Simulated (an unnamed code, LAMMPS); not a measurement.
# Structural relaxation of amorphous Al2O3 at 2.75 g/cm^3 (90 atoms), part 3 of 4

How does amorphous Al2O3 at 2.75 g/cm^3 (90 atoms) relax, and what do bonds, charges and levels look like afterwards?

unnamed code; Kohn-Sham DFT, PBE, PAW (set soft_2), plane waves.

The cell: 36 Al and 54 O. The quench rate of 50 K/ps is orders of magnitude faster than experiment. The network of bonds at the start is that of the classical potential that made the cell. Only the Γ point is sampled in the main run, in a cell whose shortest periodic width is 10 Å.

So far. Step 4 (Relaxation): The relaxation changed the energy by -17.3 meV/atom, and atoms moved by 0.11 Å r.m.s., 0.35 Å at most.

## 6. Single point at the relaxed geometry

The electronic structure is read at the final geometry, in a run of its own.

The input, input.yaml:

```yaml
crystal:
  lattice:
    - [10.3547, 0.0, 0.0]
    - [0.0, 10.3547, 0.0]
    - [0.0, 0.0, 10.3547]
  atoms:
    - { symbol: Al, position: [0.95838, 0.78869, 0.24048] }
    - { symbol: Al, position: [0.36751, 0.17846, 0.20887] }
    - { symbol: Al, position: [0.60804, 0.10217, 0.32383] }
    - { symbol: Al, position: [0.64779, 0.14949, 0.63023] }
    - { symbol: Al, position: [0.52521, 0.83301, 0.38997] }
    - { symbol: Al, position: [0.23906, 0.15153, 0.79125] }
    - { symbol: Al, position: [0.22774, 0.75101, 0.7222] }
    - { symbol: Al, position: [0.34739, 0.37458, 0.98633] }
    - { symbol: Al, position: [0.13036, 0.08039, 0.35644] }
    - { symbol: Al, position: [0.05777, 0.26924, 0.98245] }
    - { symbol: Al, position: [0.66563, 0.8622, 0.12782] }
    - { symbol: Al, position: [0.80586, 0.72133, 0.45264] }
    - { symbol: Al, position: [0.23082, 0.7988, 0.40746] }
    - { symbol: Al, position: [0.60286, 0.53102, 0.36014] }
    - { symbol: Al, position: [0.85716, 0.01715, 0.45929] }
    - { symbol: Al, position: [0.34575, 0.07618, 0.50135] }
    - { symbol: Al, position: [0.31603, 0.53632, 0.52414] }
    - { symbol: Al, position: [0.89454, 0.02223, 0.01645] }
    - { symbol: Al, position: [0.75097, 0.65909, 0.75872] }
    - { symbol: Al, position: [0.46796, 0.94048, 0.69275] }
    - { symbol: Al, position: [0.0112, 0.48789, 0.36527] }
    - { symbol: Al, position: [0.43971, 0.62883, 0.81141] }
    - { symbol: Al, position: [0.92715, 0.87372, 0.73634] }
    - { symbol: Al, position: [0.87462, 0.66986, 0.0054] }
    - { symbol: Al, position: [0.93043, 0.15283, 0.73664] }
    - { symbol: Al, position: [0.17431, 0.58487, 0.99872] }
    - { symbol: Al, position: [0.16886, 0.98757, 0.07232] }
    - { symbol: Al, position: [0.59692, 0.57631, 0.03451] }
    - { symbol: Al, position: [0.3717, 0.76326, 0.13873] }
    - { symbol: Al, position: [0.41415, 0.35978, 0.68927] }
    - { symbol: Al, position: [0.7911, 0.39006, 0.88215] }
    - { symbol: Al, position: [0.64616, 0.16585, 0.05668] }
    - { symbol: Al, position: [0.8882, 0.23061, 0.23749] }
    - { symbol: Al, position: [0.81607, 0.40085, 0.58466] }
    - { symbol: Al, position: [0.3194, 0.48928, 0.25888] }
    - { symbol: Al, position: [0.12695, 0.30419, 0.56143] }
    - { symbol: O, position: [0.11656, 0.79617, 0.29011] }
    - { symbol: O, position: [0.91661, 0.02112, 0.8496] }
    - { symbol: O, position: [0.48804, 0.13471, 0.10201] }
    - { symbol: O, position: [0.18688, 0.50119, 0.37197] }
    - { symbol: O, position: [0.43949, 0.53073, 0.66762] }
    - { symbol: O, position: [0.4675, 0.93231, 0.51695] }
    - { symbol: O, position: [0.68062, 0.27801, 0.93967] }
    - { symbol: O, position: [0.92144, 0.63476, 0.35813] }
    - { symbol: O, position: [0.38053, 0.78028, 0.31384] }
    - { symbol: O, position: [0.61077, 0.01802, 0.72912] }
    - { symbol: O, position: [0.28845, 0.8758, 0.04948] }
    - { symbol: O, position: [0.00738, 0.92823, 0.10325] }
    - { symbol: O, position: [0.6354, 0.70218, 0.41111] }
    - { symbol: O, position: [0.26077, 0.39452, 0.60785] }
    - { symbol: O, position: [0.79709, 0.24124, 0.65751] }
    - { symbol: O, position: [0.33289, 0.0588, 0.68184] }
    - { symbol: O, position: [0.08999, 0.83669, 0.73153] }
    - { symbol: O, position: [0.20751, 0.20016, 0.45211] }
    - { symbol: O, position: [0.95982, 0.11437, 0.35493] }
    - { symbol: O, position: [0.17027, 0.40521, 0.98904] }
    - { symbol: O, position: [0.21951, 0.96477, 0.44815] }
    - { symbol: O, position: [0.60359, 0.93457, 0.2733] }
    - { symbol: O, position: [0.81318, 0.74837, 0.62184] }
    - { symbol: O, position: [0.39528, 0.79718, 0.75048] }
    - { symbol: O, position: [0.25163, 0.63012, 0.84879] }
    - { symbol: O, position: [0.42988, 0.50985, 0.39375] }
    - { symbol: O, position: [0.94583, 0.17842, 0.08306] }
    - { symbol: O, position: [0.34477, 0.3441, 0.16341] }
    - { symbol: O, position: [0.02914, 0.64102, 0.05593] }
    - { symbol: O, position: [0.24767, 0.6955, 0.55018] }
    - { symbol: O, position: [0.79011, 0.4894, 0.73297] }
    - { symbol: O, position: [0.09834, 0.19893, 0.697] }
    - { symbol: O, position: [0.44229, 0.14122, 0.36109] }
    - { symbol: O, position: [0.91348, 0.0106, 0.61733] }
    - { symbol: O, position: [0.98492, 0.39953, 0.52389] }
    - { symbol: O, position: [0.85892, 0.8695, 0.37512] }
    - { symbol: O, position: [0.5403, 0.74994, 0.085] }
    - { symbol: O, position: [0.60487, 0.66434, 0.84489] }
    - { symbol: O, position: [0.16529, 0.12464, 0.94754] }
    - { symbol: O, position: [0.96306, 0.37612, 0.25142] }
    - { symbol: O, position: [0.80974, 0.76503, 0.13594] }
    - { symbol: O, position: [0.94056, 0.30209, 0.86215] }
    - { symbol: O, position: [0.77023, 0.53213, 0.98724] }
    - { symbol: O, position: [0.34928, 0.28346, 0.83604] }
    - { symbol: O, position: [0.70068, 0.09171, 0.46833] }
    - { symbol: O, position: [0.72473, 0.00441, 0.04548] }
    - { symbol: O, position: [0.71872, 0.45795, 0.46146] }
    - { symbol: O, position: [0.859, 0.75421, 0.85743] }
    - { symbol: O, position: [0.45814, 0.50135, 0.94804] }
    - { symbol: O, position: [0.21289, 0.09576, 0.20485] }
    - { symbol: O, position: [0.51697, 0.25453, 0.61121] }
    - { symbol: O, position: [0.71675, 0.19493, 0.223] }
    - { symbol: O, position: [0.59114, 0.51575, 0.19363] }
    - { symbol: O, position: [0.2942, 0.60512, 0.12932] }
kpoints:
  mp_grid: { grid: [1, 1, 1] }
hamiltonian:
  xc: pbe
scf:
  occupations: { method: fermi_dirac, width: 0.025 }
output:
  forces: true
  stress: true
  populations: true
  dos:
    method: { smearing: { sigma: 0.08 } }
    de: 0.05
    projected: { site_lists: { Al: [Al], O: [O] } }
  eigenvalues: true
  write_density: true
  write_potential: true
  volumetric_format: npy
```

Run with:

```console
dft run input.yaml --threads 4 --pin off --max-ram 8192MiB --backend cpu --events-out ev --progress --plain --runs-dir out
```

Numbers of over 12 decimals in the logs are rounded to 6 here.

Log:

```text
[...]
Crystal: 90 atoms, lattice volume = 1110.229 Å³
Basis set: ecut = 420 eV, 21823 PW (Γ), exchange–correlation on 144×144×144 points (8 copies of the dense FFT grid, shifted against one another)
Bands: 306, of which v1, the nominal top of the filled ones, is band 216 counted from 1 (215 counted from 0)
Symmetry: 1 space group operations
[...]
k-points: 1
[...]
SCF iter   1: F=—  HF=-50114.504858 eV  |F-HF|=—  |Δ(HF+E_count)|=         —  Δρ=2.21e-3  dr2=7.25e-2  ethr=1.77e-3  ⟨swp⟩=6.0  Hψ=1369  notcnv=0  defer=35
[...]
SCF iter   9: F=-50114.505904 eV  HF=-50114.505904 eV  |F-HF|=3.84e-9  |Δ(HF+E_count)|=   5.90e-8  Δρ=1.42e-6  dr2=2.08e-8  ethr=2.31e-11  ⟨swp⟩=18.0  Hψ=2426  notcnv=0
SCF 1 converged in 9 iterations: F = -50114.505904 eV  dr2 = 2.08e-8
[...]
SCF converged after 9 iterations
Free energy (F): -50114.505904 eV
[...]
Internal energy: -50114.505904 eV  (E = F + TS)
E sigma→0 (E₀):  -50114.505904 eV
Fermi energy:    5.616382 eV
[...]
--- Forces (eV/Å), atoms counted from 1 ---
  atom   1  Al    -0.00607728    -0.02153527    -0.00060272
  atom   2  Al    -0.00701465     0.00782317     0.00611095
  atom   3  Al     0.00310989     0.00502478    -0.00084590
  atom   4  Al     0.00975632     0.00332262    -0.00739017
  atom   5  Al     0.00549991    -0.01218010    -0.00071196
  atom   6  Al    -0.00752100     0.01453047     0.00345642
  atom   7  Al    -0.02003749     0.00468702    -0.00721500
  atom   8  Al    -0.01277300    -0.00190610     0.01151959
  atom   9  Al    -0.00175888     0.00006924     0.00724241
  atom  10  Al     0.00111637     0.00399289     0.00331150
  atom  11  Al    -0.00085124     0.00761303     0.00172813
  atom  12  Al     0.00804993    -0.01731203    -0.01256336
  atom  13  Al     0.01151358     0.00157098    -0.00373369
  atom  14  Al    -0.00111139    -0.00945884     0.01761093
[...]
atom  89  O      0.00699276     0.01372522    -0.03169373
  atom  90  O     -0.00775897     0.00303919    -0.00126463
  max |Σ_I F_I| component: 1.19e-4 eV/Å
--- Stress (GPa, compression-positive) ---
       -3.642255       0.075503       1.265543
        0.075503      -3.237143       1.333813
        1.265550       1.333815      -2.875273
  P = ⅓ Tr σ = -3.2516 GPa (-32.516 kbar)
--- Band table (eV) ---
[...]
--- Löwdin populations: 90 sites ---
  site symbol       q [e]
     0     Al      1.6822
     1     Al      1.6248
     2     Al      1.6281
[...]
89      O      6.8362
  spilling = 0.008387 (of n_electrons = 432.000000)
```

Run time: 12 s. Hardware: 4 threads of AMD EPYC 7B13 (Zen 3), shared host; peak memory 1.3 GiB; 43 s of CPU time.

The run gave:

* free energy: -50114.5059 eV
* free energy per atom: -556.8278 eV/atom
* SCF cycles: 9
* pressure: -3.252 GPa
* r.m.s. force component: 0.00777 eV/Å
* longest force: 0.03524 eV/Å
* Fermi energy: 5.616 eV
* gap (highest filled to lowest empty level): 3.281 eV
* spilling of the projection: 0.008387

Löwdin charges by element and coordination (they lack the spilled electrons, 0.040 e an atom on average):

| element | coordination | atoms | mean charge (e) | spread | least | most |
| --- | --- | --- | --- | --- | --- | --- |
| Al | all | 36 | 1.36 | 0.0201 | 1.32 | 1.41 |
| Al | 4 | 29 | 1.37 | 0.0131 | 1.34 | 1.41 |
| Al | 5 | 7 | 1.33 | 0.0155 | 1.32 | 1.36 |
| O | all | 54 | -0.842 | 0.0154 | -0.882 | -0.820 |
| O | 2 | 11 | -0.867 | 0.0091 | -0.882 | -0.852 |
| O | 3 | 43 | -0.836 | 0.009 | -0.859 | -0.820 |

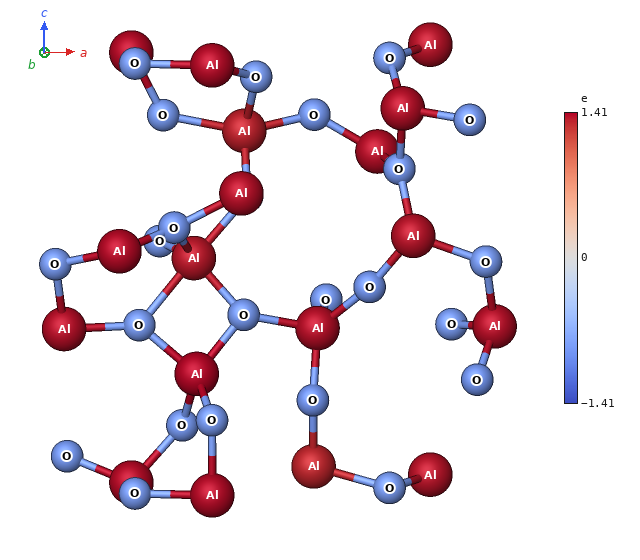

Atoms coloured by Löwdin charge. Drawn is a slice 4 Å thick, seen along the normal of the ac plane.

States in the cell by windows of 1 eV, zero at the Fermi level; the larger projections on atomic orbitals stand beside the total:

| from (eV) | to (eV) | total | O p | Al p | Al s |
| --- | --- | --- | --- | --- | --- |
| -14 | -9 | 0.0 | 0.0 | 0.0 | 0.0 |
| -9 | -8 | 10.0 | 7.4 | 0.6 | 1.8 |
| -8 | -7 | 34.5 | 26.0 | 2.6 | 5.0 |
| -7 | -6 | 40.1 | 31.5 | 5.0 | 2.5 |
| -6 | -5 | 53.4 | 44.4 | 6.4 | 1.4 |
| -5 | -4 | 63.7 | 56.5 | 5.3 | 0.6 |
| -4 | -3 | 58.9 | 55.1 | 2.4 | 0.2 |
| -3 | -2 | 49.9 | 47.4 | 1.5 | 0.1 |
| -2 | -1 | 13.5 | 12.8 | 0.4 | 0.0 |
| -1 | 1 | 0.0 | 0.0 | 0.0 | 0.0 |
| 1 | 2 | 2.0 | 0.0 | 0.1 | 1.3 |
| 2 | 3 | 0.0 | 0.0 | 0.0 | 0.0 |
| 3 | 4 | 9.5 | 1.4 | 3.3 | 2.5 |
| 4 | 5 | 14.2 | 2.1 | 6.7 | 2.5 |

Between -21 and -14 eV lie 108 more states.

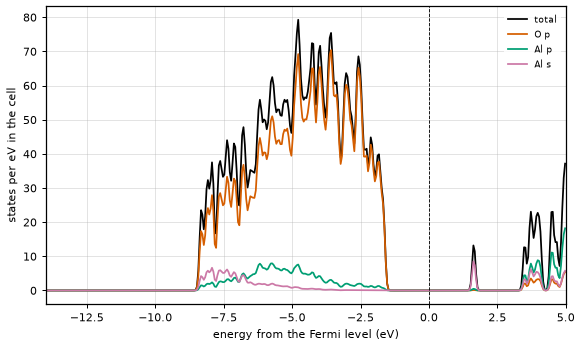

Total and projected density of states, with the broadening of the input.

The levels nearest the highest filled one (over half full), pooled over k-points and spins:

| level less the highest filled one (eV) | occupation |
| --- | --- |
| -0.279 | 2 |
| -0.229 | 2 |
| -0.185 | 2 |
| -0.141 | 2 |
| -0.0641 | 2 |
| 0 | 2 |
| 3.28 | 0 |
| 5.14 | 0 |
| 5.33 | 0 |
| 5.40 | 0 |
| 5.53 | 0 |
| 5.62 | 0 |

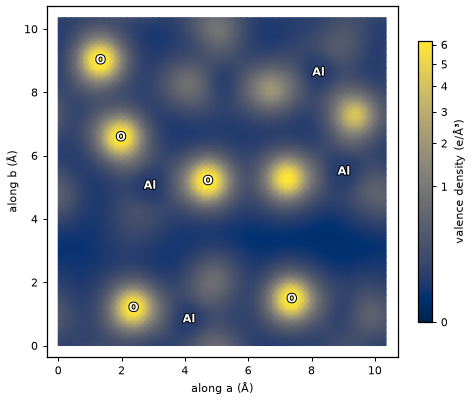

Valence density in the ab plane at fractional z = 0.372, with atoms of Al and O within 0.2 Å of it. It is the smooth field of the valence electrons, not physical close to the nuclei. The map starts off the cell's origin, so that atoms lie inside it. The colour scale is stretched toward low values.

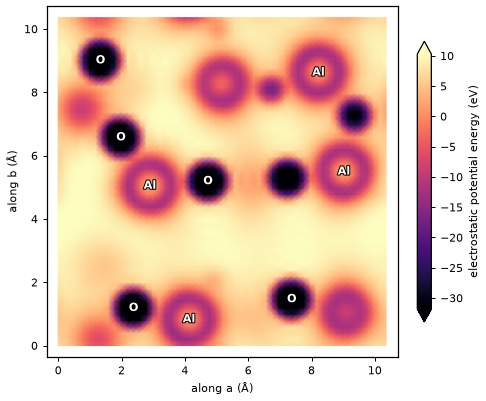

Electrostatic potential energy in the ab plane at fractional z = 0.372, with atoms of Al and O within 0.2 Å of it. With pseudopotentials it is smooth inside the atoms' cores, unlike the true potential. The map starts off the cell's origin, so that atoms lie inside it.

Mean Löwdin charges: Al +1.36, O -0.84 e (they miss 0.84 % of the electrons, so they add up to more than the cell's charge). The largest share in the top eV of filled states is O p (96 % of the projected weight), and in the lowest eV of empty states Al s (67 % of the projected weight).

Local excerpt of 14 atoms (numbers count through the whole input) about O47, which has 2 bonded neighbours where the commonest count for O is 3; x, y, z are measured from there.

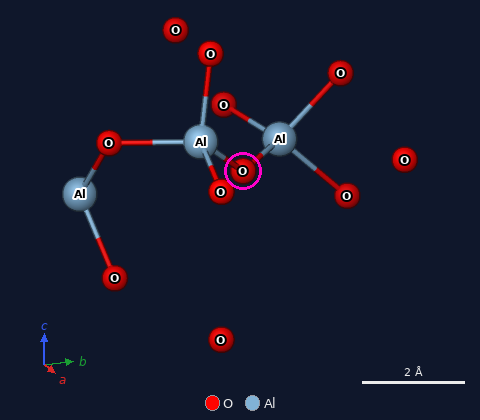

The atoms of the table, within 3.4 Å (arrows a, b, c point along x, y, z); some may hide others; the central atom is ringed.

| atom | x | y | z | distance (Å) | bonds | Löwdin charge (e) |
| --- | --- | --- | --- | --- | --- | --- |
| O47 | 0.00 | 0.00 | 0.00 | 0.00 | 2 | -0.87 |
| Al27 | -1.24 | 1.16 | 0.24 | 1.71 | 4 | 1.37 |
| Al29 | 0.86 | -1.17 | 0.92 | 1.72 | 4 | 1.36 |
| O86 | -0.78 | 2.28 | 1.61 | 2.90 | 3 | -0.84 |
| O90 | 0.06 | -2.80 | 0.83 | 2.92 | 3 | -0.84 |
| O73 | 2.61 | -1.30 | 0.37 | 2.94 | 3 | -0.82 |
| O48 | -2.91 | 0.54 | 0.56 | 3.01 | 3 | -0.82 |
| O75 | -1.28 | 2.58 | -1.06 | 3.06 | 3 | -0.82 |
| O45 | 0.95 | -0.99 | 2.74 | 3.06 | 3 | -0.85 |
| O37 | -1.78 | -0.82 | 2.49 | 3.17 | 2 | -0.87 |
| Al26 | -1.18 | -3.01 | -0.53 | 3.28 | 4 | 1.37 |
| O61 | -0.38 | -2.54 | -2.08 | 3.31 | 3 | -0.83 |
| O60 | 1.11 | -0.81 | -3.10 | 3.39 | 3 | -0.84 |
| O39 | 2.07 | 2.68 | 0.54 | 3.43 | 2 | -0.87 |

The column of bonds counts only the pairs O-Al within 2.38 Å; other neighbours, such as metal atoms beside each other in a compound, aren't counted, and periodic images can show an atom twice.

## 7. K-mesh 2×2×2

A denser mesh tests the sampling of the Brillouin zone.

Edit input.yaml of step 6 so:

```diff
@@ -8,3 +8,3 @@
 kpoints:
-  mp_grid: { grid: [1, 1, 1] }
+  mp_grid: { grid: [2, 2, 2] }
 hamiltonian:
@@ -22,4 +22 @@
   eigenvalues: true
-  write_density: true
-  write_potential: true
-  volumetric_format: npy
```

Log:

```text
[...]
Crystal: 90 atoms, lattice volume = 1110.229 Å³
Basis set: ecut = 420 eV, 21823 PW (Γ), exchange–correlation on 144×144×144 points (8 copies of the dense FFT grid, shifted against one another)
Bands: 306, of which v1, the nominal top of the filled ones, is band 216 counted from 1 (215 counted from 0)
Symmetry: 1 space group operations
[...]
k-points: 8
[...]
SCF iter   1: F=—  HF=-50114.654070 eV  |F-HF|=—  |Δ(HF+E_count)|=         —  Δρ=2.14e-3  dr2=6.79e-2  ethr=1.77e-3  ⟨swp⟩=6.0  Hψ=10920  notcnv=0  defer=281
[...]
SCF iter   8: F=—  HF=-50114.656471 eV  |F-HF|=—  |Δ(HF+E_count)|=   6.54e-7  Δρ=5.93e-6  dr2=3.20e-7  ethr=1.88e-10  ⟨swp⟩=2.0  Hψ=3504  notcnv=0  defer=670
SCF iter   9: F=-50114.656471 eV  HF=-50114.656471 eV  |F-HF|=1.34e-8  |Δ(HF+E_count)|=   1.28e-8  Δρ=1.24e-6  dr2=1.69e-8  ethr=2.31e-11  ⟨swp⟩=12.2  Hψ=14171  notcnv=0
SCF 1 converged in 9 iterations: F = -50114.656471 eV  dr2 = 1.69e-8
[...]
SCF converged after 9 iterations
Free energy (F): -50114.656471 eV
[...]
Internal energy: -50114.656471 eV  (E = F + TS)
E sigma→0 (E₀):  -50114.656471 eV
Fermi energy:    5.646831 eV
[...]
Σ components = -50114.656471   (vs F -50114.656471, Δ=0.00e0)
--- Forces (eV/Å), atoms counted from 1 ---
  atom   1  Al    -0.00797806    -0.02115469    -0.00267228
  atom   2  Al    -0.01032653     0.01162014     0.00472440
  atom   3  Al     0.00560926     0.00537699    -0.00221787
  atom   4  Al     0.01014601     0.00111848    -0.00813801
[...]
atom  90  O     -0.01411129     0.00394882    -0.01408057
  max |Σ_I F_I| component: 1.06e-4 eV/Å
--- Stress (GPa, compression-positive) ---
       -3.612952       0.078653       1.257744
        0.078654      -3.220401       1.330106
        1.257751       1.330108      -2.855042
  P = ⅓ Tr σ = -3.2295 GPa (-32.295 kbar)
--- Band table (eV; the first three rows and the last of 8) ---
[...]
--- Löwdin populations: 90 sites ---
  site symbol       q [e]
     0     Al      1.6827
     1     Al      1.6263
     2     Al      1.6294
[...]
89      O      6.8353
  spilling = 0.008373 (of n_electrons = 432.000000)
```

Elapsed: 85 s, on 4 threads; peak memory 6.3 GiB.

Geometry and reference: those of the single point at the relaxed geometry.

Forces differ from those of the single point at the relaxed geometry by 4.9 meV/Å r.m.s.; the energy by -1.7 meV/atom, the pressure by +0.022 GPa and the gap by -0.027 eV. It took 85 s and 9 cycles; the reference's time can't be set against it, since the two runs asked for unlike analyses.

(Part 3 of 4 ends here.)

[Logs are printed without paths, hosts, clocks, repeated set-up lines and the standing remarks that a program may print on its own settings, such as how far it seeks lower states.]

[Hosts, paths, dates, database ids (printed as entryN), source tags and the programs' standing remarks are cut or masked in the printed files.]
